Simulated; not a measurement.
Geometry relaxation of C4H12GaO (part 2 of 2)

Continued. System: C4H12GaO, multiplicity 2. Method: UKS PBE0-D4/def2-TZVP. The geometry is a transition state displaced along its imaginary mode. The reaction was set up to form H1–O6 and to break H1–C2 (atoms counted from 1 in the order of the input); sticks are drawn by distance alone.

Geometry of the input (Å):
```
H  0.5444  -1.1931  0.6465
C  -0.1644  -1.6657  1.0457
Ga -0.3149  0.4913  0.2250
C  -1.5386  0.3674  -1.3348
C  -0.3873  1.6103  1.8631
O  1.4439  -0.0588  -0.1018
C  1.8784  -0.4031  -1.3737
H  -0.2443  -1.8104  2.1610
H  -0.8002  -2.4518  0.5463
H  -1.3155  1.2117  -1.9971
H  -1.3894  -0.5532  -1.8959
H  -2.5926  0.4343  -1.0383
H  -0.1031  2.6211  1.5750
H  -1.3824  1.6473  2.3075
H  0.3221  1.2654  2.6044
H  1.2298  -1.1554  -1.8741
H  2.8848  -0.8332  -1.3094
H  1.9294  0.4757  -2.0491
```

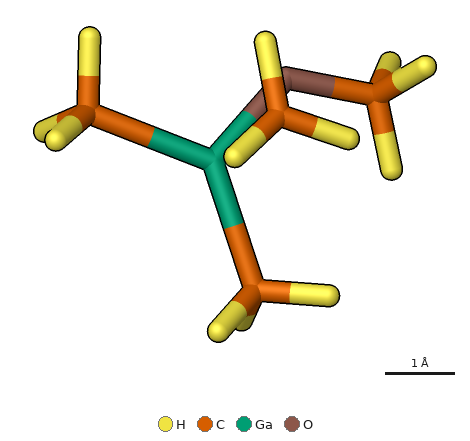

Figure 1. The geometry at step 65 of the log (stick view, seen at a tilt).

Log, continued:
```
relax step  54: F+E_penalty+E_count = -58756.14115728 eV  Δ(F+E_penalty+E_count) = +1.065e-3 eV  max|allowed force component| = 9.163e-2 eV/Å  Δτ_max = 0.0737 Å  (35 SCF iters, rejected (line search))
relax step  55: F+E_penalty+E_count = -58756.14272525 eV  Δ(F+E_penalty+E_count) = -5.028e-4 eV  max|allowed force component| = 6.514e-3 eV/Å  Δτ_max = 0.0359 Å  (35 SCF iters, accepted)
relax step  56: F+E_penalty+E_count = -58756.14340606 eV  Δ(F+E_penalty+E_count) = -6.808e-4 eV  max|allowed force component| = 6.314e-2 eV/Å  Δτ_max = 0.0732 Å  (34 SCF iters, accepted)
relax step  57: F+E_penalty+E_count = -58756.14369534 eV  Δ(F+E_penalty+E_count) = -2.893e-4 eV  max|allowed force component| = 9.933e-2 eV/Å  Δτ_max = 0.0505 Å  (34 SCF iters, accepted)
relax step  58: F+E_penalty+E_count = -58756.14239058 eV  Δ(F+E_penalty+E_count) = +1.305e-3 eV  max|allowed force component| = 1.546e-1 eV/Å  Δτ_max = 0.1365 Å  (35 SCF iters, rejected (line search))
relax step  59: F+E_penalty+E_count = -58756.14476396 eV  Δ(F+E_penalty+E_count) = -1.069e-3 eV  max|allowed force component| = 2.587e-2 eV/Å  Δτ_max = 0.0667 Å  (35 SCF iters, accepted)
relax step  60: F+E_penalty+E_count = -58756.14519699 eV  Δ(F+E_penalty+E_count) = -4.330e-4 eV  max|allowed force component| = 4.814e-2 eV/Å  Δτ_max = 0.0639 Å  (34 SCF iters, accepted)
relax step  61: F+E_penalty+E_count = -58756.14539068 eV  Δ(F+E_penalty+E_count) = -1.937e-4 eV  max|allowed force component| = 9.573e-2 eV/Å  Δτ_max = 0.0531 Å  (36 SCF iters, accepted)
relax step  62: F+E_penalty+E_count = -58756.14587012 eV  Δ(F+E_penalty+E_count) = -4.794e-4 eV  max|allowed force component| = 4.125e-2 eV/Å  Δτ_max = 0.0175 Å  (37 SCF iters, accepted)
relax step  63: F+E_penalty+E_count = -58756.14612673 eV  Δ(F+E_penalty+E_count) = -2.566e-4 eV  max|allowed force component| = 7.495e-3 eV/Å  Δτ_max = 0.0284 Å  (35 SCF iters, accepted)
relax step  64: F+E_penalty+E_count = -58756.14632282 eV  Δ(F+E_penalty+E_count) = -1.961e-4 eV  max|allowed force component| = 4.275e-2 eV/Å  Δτ_max = 0.0560 Å  (34 SCF iters, accepted)
relax step  65: F+E_penalty+E_count = -58756.14644801 eV  Δ(F+E_penalty+E_count) = -1.252e-4 eV  max|allowed force component| = 2.791e-2 eV/Å  Δτ_max = 0.0203 Å  (35 SCF iters, accepted)
relax step  66: F+E_penalty+E_count = -58756.14655062 eV  Δ(F+E_penalty+E_count) = -1.026e-4 eV  max|allowed force component| = 9.775e-3 eV/Å  Δτ_max = 0.0215 Å  (37 SCF iters, accepted)
relax step  67: F+E_penalty+E_count = -58756.14661157 eV  Δ(F+E_penalty+E_count) = -6.095e-5 eV  max|allowed force component| = 1.264e-2 eV/Å  Δτ_max = 0.0326 Å  (35 SCF iters, accepted)
relax step  68: F+E_penalty+E_count = -58756.14663117 eV  Δ(F+E_penalty+E_count) = -1.960e-5 eV  max|allowed force component| = 8.365e-3 eV/Å  Δτ_max = 0.0152 Å  (35 SCF iters, accepted)
the calculation of the forces begins
reference -58755.81257990 eV, -2159.2362861910 hartree; 38, 37 occupied and 237, 238 virtual orbitals, 1812 factors
relax step  69: F+E_penalty+E_count = -58756.14664124 eV  Δ(F+E_penalty+E_count) = -1.008e-5 eV  max|allowed force component| = 2.492e-3 eV/Å  Δτ_max = 0.0097 Å  (29 SCF iters, accepted)
1812 factors; their error is unknown
mean field evaluation 512: about -58755.8125 eV, gradient 3.6e-3 eV
mean field -58755.81253924 eV, -2159.2362846970 hartree, gradient 4.1e-5 eV, S^2 0.755920; 1 other end points of the search recorded, 0 dependent functions left out
the calculation of the forces begins
reference -58755.81257990 eV, -2159.2362861910 hartree; 38, 37 occupied and 237, 238 virtual orbitals, 1812 factors
Total energy: -58756.14668190 eV, -2159.2485642131 hartree
Atom 0 at     0.438230    -1.687481     1.741539 Å, force    -0.000085     0.000193    -0.000160 eV/Å
Atom 1 at    -0.400506    -1.702238     1.058551 Å, force    -0.000139    -0.000569     0.000245 eV/Å
Atom 2 at    -0.161768     0.566044     0.186667 Å, force     0.000737     0.001226    -0.001083 eV/Å
Atom 3 at    -1.504692     0.477083    -1.260002 Å, force    -0.000399    -0.000851     0.000146 eV/Å
Atom 4 at    -0.236922     1.540585     1.894501 Å, force    -0.000842    -0.000460     0.000053 eV/Å
Atom 5 at     1.553356     0.184343    -0.281388 Å, force     0.000359    -0.001546    -0.000802 eV/Å
Atom 6 at     1.919386    -0.419721    -1.481383 Å, force    -0.001250     0.002327     0.001431 eV/Å
Atom 7 at    -1.398914    -1.578759     1.461100 Å, force     0.000001    -0.000041    -0.000148 eV/Å
Atom 8 at    -0.287237    -2.237107     0.124402 Å, force     0.000064     0.000376    -0.000030 eV/Å
Atom 9 at    -1.413700     1.357893    -1.901907 Å, force     0.000020     0.000176     0.000273 eV/Å
Atom 10 at    -1.374543    -0.407180    -1.886424 Å, force     0.000059     0.000066    -0.000142 eV/Å
Atom 11 at    -2.516709     0.464956    -0.850488 Å, force     0.000348    -0.000076    -0.000228 eV/Å
Atom 12 at    -0.220847     2.617460     1.705758 Å, force     0.000157    -0.000033    -0.000036 eV/Å
Atom 13 at    -1.147339     1.313639     2.452553 Å, force     0.000529     0.000154     0.000018 eV/Å
Atom 14 at     0.628778     1.290857     2.509588 Å, force     0.000410    -0.000029     0.000072 eV/Å
Atom 15 at     2.188221    -1.475247    -1.328027 Å, force    -0.000308     0.001702    -0.000761 eV/Å
Atom 16 at     2.803458     0.080538    -1.896677 Å, force    -0.002152    -0.001839     0.000002 eV/Å
Atom 17 at     1.131747    -0.385866    -2.248262 Å, force     0.002492    -0.000776     0.001149 eV/Å
Dipole moment:    -0.298222    -0.274541     0.023746 e Å
```

Trajectory as extended XYZ (Å, eV, eV/Å), 6 of the 69 frames kept, from step=1 to step=69:
```
18
Properties=species:S:1:pos:R:3:forces:R:3 step=1 energy=-58754.68794
H     0.5444   -1.1931    0.6465    6.2768   2.6980  -3.0455
C    -0.1644   -1.6657    1.0457   -8.0158  -6.5353   5.2579
Ga   -0.3149    0.4913    0.2250   -0.0346   0.9184  -0.2699
C    -1.5386    0.3674   -1.3348   -0.0260   0.1685   0.2882
C    -0.3873    1.6103    1.8631   -0.2373  -0.2442  -0.3751
O     1.4439   -0.0588   -0.1018    0.4015   1.2968  -0.5636
C     1.8784   -0.4031   -1.3737   -0.0470   0.1886  -0.4041
H    -0.2443   -1.8104    2.1610    0.2714   0.5607  -1.2275
H    -0.8002   -2.4518    0.5463    0.8434   1.1718   0.1279
H    -1.3155    1.2117   -1.9971   -0.0516  -0.0677  -0.0002
H    -1.3894   -0.5532   -1.8959    0.0411  -0.0653  -0.0383
H    -2.5926    0.4343   -1.0383    0.2019   0.0032  -0.0343
H    -0.1031    2.6211    1.5750    0.0238   0.1763  -0.0359
H    -1.3824    1.6473    2.3075   -0.0198  -0.0075  -0.0171
H     0.3221    1.2654    2.6044    0.1942  -0.1353   0.1570
H     1.2298   -1.1554   -1.8741    0.1385   0.1493   0.1422
H     2.8848   -0.8332   -1.3094    0.0017   0.0141  -0.0554
H     1.9294    0.4757   -2.0491    0.0378  -0.2905   0.0935
18
Properties=species:S:1:pos:R:3:forces:R:3 step=15 energy=-58756.12449 accepted=F
H     0.7126   -1.7810    1.4632   -0.4104   0.0104  -0.1102
C    -0.3347   -1.7176    1.1544   -0.0383  -0.0783   0.0462
Ga   -0.1809    0.5458    0.1761    0.0083   0.0473  -0.0177
C    -1.5163    0.3441   -1.2646   -0.0071  -0.0091  -0.0123
C    -0.2951    1.5639    1.8558   -0.0054  -0.0116   0.0061
O     1.5489    0.2396   -0.2936    0.0055  -0.0174  -0.0021
C     1.9252   -0.3146   -1.5164    0.0062  -0.0032   0.0089
H    -1.0961   -1.4873    1.9087    0.3181  -0.1123  -0.3121
H    -0.6451   -2.2385    0.2424    0.1310   0.1922   0.3691
H    -1.5524    1.2612   -1.8614    0.0073  -0.0208   0.0228
H    -1.2587   -0.4786   -1.9351   -0.0127   0.0104   0.0071
H    -2.5154    0.1690   -0.8605    0.0048  -0.0041  -0.0108
H    -0.1894    2.6317    1.6451    0.0012  -0.0052  -0.0115
H    -1.2526    1.4149    2.3581   -0.0003  -0.0011   0.0090
H     0.5115    1.2732    2.5301    0.0028  -0.0011   0.0097
H     1.3203   -1.1906   -1.7978    0.0010   0.0052  -0.0026
H     2.9695   -0.6443   -1.4633   -0.0073   0.0030  -0.0009
H     1.8489    0.4086   -2.3410   -0.0049  -0.0043   0.0015
18
Properties=species:S:1:pos:R:3:forces:R:3 step=28 energy=-58756.13758
H     0.5577   -1.6562    1.7504   -0.0431  -0.0021  -0.0292
C    -0.3289   -1.6969    1.1298   -0.0001  -0.0138   0.0102
Ga   -0.1742    0.5556    0.1812   -0.0066  -0.0062   0.0041
C    -1.5293    0.3601   -1.2422   -0.0019   0.0033  -0.0049
C    -0.2614    1.5678    1.8662    0.0011   0.0016   0.0017
O     1.5468    0.2214   -0.3037    0.0077   0.0028   0.0059
C     1.9034   -0.3430   -1.5268   -0.0008  -0.0011  -0.0069
H    -1.2991   -1.5762    1.5998    0.0454  -0.0061  -0.0236
H    -0.2746   -2.2441    0.1958   -0.0016   0.0243   0.0417
H    -1.5712    1.2796   -1.8335    0.0000  -0.0022  -0.0002
H    -1.2836   -0.4602   -1.9192   -0.0001   0.0008   0.0016
H    -2.5238    0.1851   -0.8273    0.0020   0.0006   0.0006
H    -0.2201    2.6391    1.6503   -0.0017  -0.0041   0.0039
H    -1.1855    1.3715    2.4132    0.0057   0.0015  -0.0021
H     0.5895    1.3184    2.5022   -0.0044   0.0019  -0.0040
H     1.3097   -1.2355   -1.7796    0.0000   0.0002   0.0011
H     2.9549   -0.6509   -1.4956   -0.0014   0.0002   0.0001
H     1.7898    0.3642   -2.3609   -0.0003  -0.0017   0.0001
18
Properties=species:S:1:pos:R:3:forces:R:3 step=42 energy=-58756.13386 accepted=F
H     0.4975   -1.6468    1.7899   -0.0184   0.0010  -0.0169
C    -0.3471   -1.6936    1.1146   -0.0041  -0.0178   0.0033
Ga   -0.1703    0.5602    0.1860   -0.0056  -0.0018   0.0013
C    -1.5139    0.3974   -1.2525    0.0115  -0.0082   0.0093
C    -0.2507    1.5575    1.8802    0.0065   0.0081   0.0087
O     1.5493    0.2068   -0.2953    0.0076  -0.0121  -0.0266
C     1.8934   -0.3660   -1.5181    0.0554  -0.1048  -0.1869
H    -1.3458   -1.5946    1.5245    0.0221   0.0008  -0.0086
H    -0.2264   -2.2324    0.1825   -0.0004   0.0159   0.0213
H    -1.5044    1.3013   -1.8680   -0.0008   0.0097  -0.0071
H    -1.2964   -0.4514   -1.9034   -0.0008  -0.0005  -0.0040
H    -2.5208    0.2788   -0.8486   -0.0080   0.0015   0.0029
H    -0.2495    2.6316    1.6733   -0.0027  -0.0129   0.0050
H    -1.1544    1.3271    2.4479    0.0096   0.0036  -0.0064
H     0.6233    1.3294    2.4928   -0.0135   0.0027  -0.0079
H     1.4947   -1.3991   -1.6291    0.1439   0.3147   0.0005
H     2.9950   -0.4293   -1.5921   -0.3290   0.0036  -0.0212
H     1.5265    0.2228   -2.3846    0.1268  -0.2037   0.2333
18
Properties=species:S:1:pos:R:3:forces:R:3 step=55 energy=-58756.14272
H     0.4908   -1.6623    1.7603   -0.0005  -0.0005  -0.0009
C    -0.3607   -1.6976    1.0942    0.0009   0.0019  -0.0010
Ga   -0.1674    0.5651    0.1854    0.0013   0.0017  -0.0014
C    -1.5093    0.4321   -1.2579    0.0003  -0.0005   0.0012
C    -0.2491    1.5521    1.8856   -0.0004  -0.0013  -0.0001
O     1.5510    0.2018   -0.2907   -0.0038  -0.0057   0.0054
C     1.8995   -0.3916   -1.5019    0.0001   0.0065  -0.0061
H    -1.3536   -1.5915    1.5145   -0.0005   0.0003  -0.0005
H    -0.2539   -2.2282    0.1567   -0.0008   0.0001   0.0003
H    -1.4769    1.3340   -1.8760    0.0009   0.0009  -0.0001
H    -1.3160   -0.4241   -1.9068   -0.0020   0.0000  -0.0003
H    -2.5193    0.3418   -0.8535    0.0004   0.0002   0.0004
H    -0.2521    2.6273    1.6865    0.0005   0.0005   0.0003
H    -1.1522    1.3153    2.4513    0.0003  -0.0001   0.0000
H     0.6246    1.3225    2.4972   -0.0001  -0.0001   0.0000
H     1.7314   -1.4801   -1.4937    0.0049   0.0010   0.0048
H     2.9676   -0.2339   -1.6916   -0.0031   0.0012  -0.0030
H     1.3455    0.0170   -2.3595    0.0016  -0.0059   0.0011
18
Properties=species:S:1:pos:R:3:forces:R:3 step=69 energy=-58756.14664
H     0.4382   -1.6875    1.7415   -0.0001   0.0002  -0.0002
C    -0.4005   -1.7022    1.0586   -0.0001  -0.0006   0.0002
Ga   -0.1618    0.5660    0.1867    0.0007   0.0012  -0.0011
C    -1.5047    0.4771   -1.2600   -0.0004  -0.0009   0.0001
C    -0.2369    1.5406    1.8945   -0.0008  -0.0005   0.0001
O     1.5534    0.1843   -0.2814    0.0004  -0.0015  -0.0008
C     1.9194   -0.4197   -1.4814   -0.0013   0.0023   0.0014
H    -1.3989   -1.5788    1.4611    0.0000   0.0000  -0.0001
H    -0.2872   -2.2371    0.1244    0.0001   0.0004   0.0000
H    -1.4137    1.3579   -1.9019    0.0000   0.0002   0.0003
H    -1.3745   -0.4072   -1.8864    0.0001   0.0001  -0.0001
H    -2.5167    0.4650   -0.8505    0.0003  -0.0001  -0.0002
H    -0.2208    2.6175    1.7058    0.0002   0.0000   0.0000
H    -1.1473    1.3136    2.4526    0.0005   0.0002   0.0000
H     0.6288    1.2909    2.5096    0.0004   0.0000   0.0001
H     2.1882   -1.4752   -1.3280   -0.0003   0.0017  -0.0008
H     2.8035    0.0805   -1.8967   -0.0022  -0.0018   0.0000
H     1.1317   -0.3859   -2.2483    0.0025  -0.0008   0.0011
```

Results in brief:

| quantity | value |
| --- | --- |
| outcome | converged |
| total energy | −58756.1467 eV |
| mean-field energy | −58755.8126 eV |
| dispersion energy | −0.3341 eV |
| ⟨S²⟩ | 0.756 |
| SCF solution under orbital rotations | stable |
| largest force (length of the vector) at the end | 0.003 eV/Å |
| dipole moment | 1.95 D |
| hardware | 4 CPU threads and a GPU, shared host |
| wall time | 3.6 min (CPU time 5.1 min) |
| peak memory | 1 GiB |

Hardware used: one NVIDIA H100 GPU, with 4 threads of AMD EPYC 7R13. The machine and GPU were shared with other jobs. The program was a development build.
